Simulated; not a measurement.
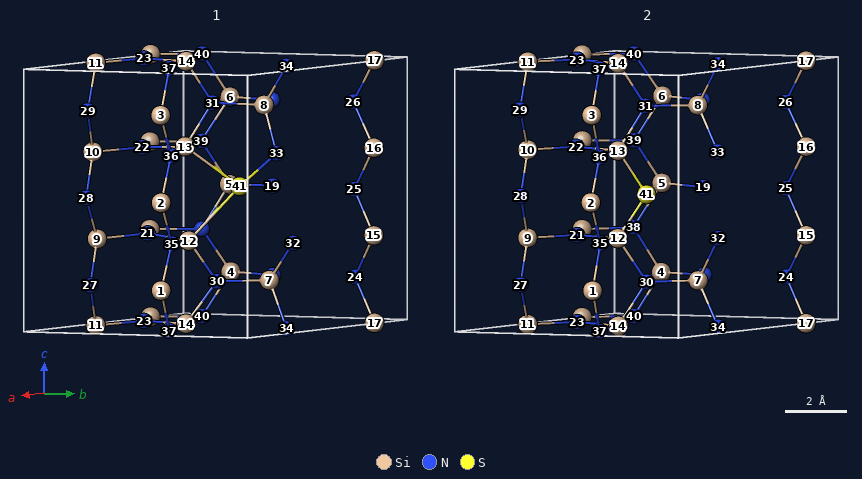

Two geometries of a defect cell of composition Si$_{17}$N$_{23}$S, drawn at one scale. One is the start of a relaxation, the other its converged end. A ball-and-stick model of the cell of the calculation (origin shifted), seen from a free direction.

All numbers below come from DFT, PBEsol, PAW, plane waves. Settings: plane-wave cutoff 420 eV; k-point mesh 1 × 1 × 1; mesh shifted by (0.25, 0.25, 0.25); collinear spin; atoms relaxed in a fixed cell; force threshold 0.03 eV/Å; at most 80 steps.

### Which geometry has the lower energy?

Structure 1 is the relaxed one. The S atom moves most: 0.84 Å roughly along [−1 2 1]. By element the largest moves are S 0.84 Å, N 0.35 Å, Si 0.16 Å. The cell doesn't change. Near-neighbour distances that change, for instance: N–S 2.802 → 1.775 Å, S–Si 1.735 → 2.469 Å, S–Si 3.405 → 2.810 Å, S–Si 1.757 → 2.272 Å. New bonds form: N–S (2.80 → 1.78 Å). Among the angles between lasting bonds that change: Si–S–Si 112.9° → 82.4°, N–Si–S 114.6° → 93.3°, Si–N–Si 119.0° → 133.1°. Over 18 geometry steps the energy falls by 5.486 eV per cell of the calculation. The largest force component goes from 13 to 0.027 eV/Å. The program noted that the starting moments weren't kept. The run may lie on a higher electronic state than the lowest, so the end point isn't shown to be the ground-state structure.

Limits of the set-up: the periodic images lie only 7.6 Å apart, so the values are limited by the cell's size.

Cost: the run behind this (41 atoms in its input, 3 SCF iterations) took 1.7 min on 7 threads of Arm Neoverse V2. The command was `dft run in.yaml --threads 7 --pin off --max-ram 13300MiB --runs-dir r --events-out ev --progress --plain`. The host was shared, and the program was a development build.
